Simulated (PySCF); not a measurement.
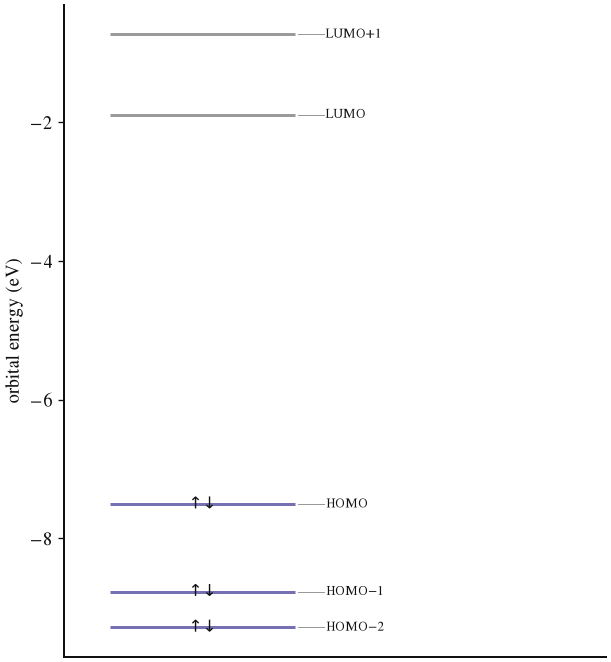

Kohn-Sham orbital energies near the frontier, PBE0/def2-SVPD, PySCF, at a GFN2-xTB geometry (no frequency check), isolated molecule; empty levels in grey, levels within 0.03 eV side by side.

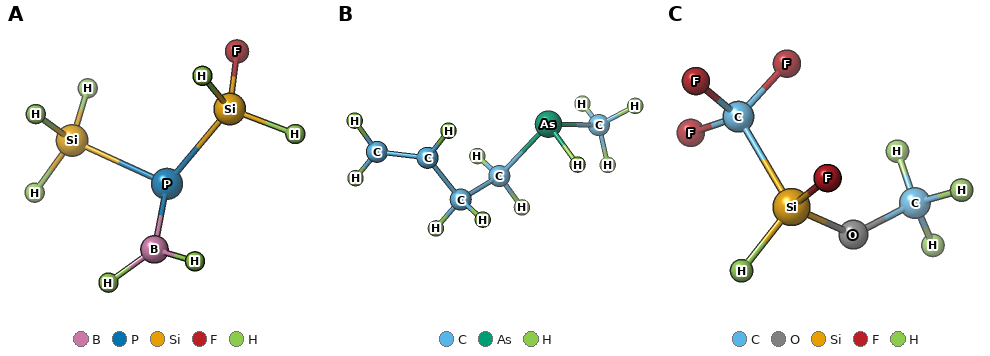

**Which molecule has this level scheme? The candidates are drawn in the second picture.**

Structure A, BSi₂PH₇F, SMILES BP([SiH3])[SiH2]F. HOMO −7.51 eV, LUMO −1.89 eV, separation 5.62 eV.

Note: the tight-binding geometry is rougher than a DFT one and adds to the error; one conformer of a flexible molecule; empty levels above zero depend strongly on the basis.

Timing: 3 timed runs behind this (TDDFT PBE0/def2-SVPD; inputs of 12 to 17 atoms) took 8.7 to 44 s of wall time each, on one thread of AMD EPYC 7R13 or AMD EPYC 9R45. The hosts were shared with other jobs, which can slow a run.
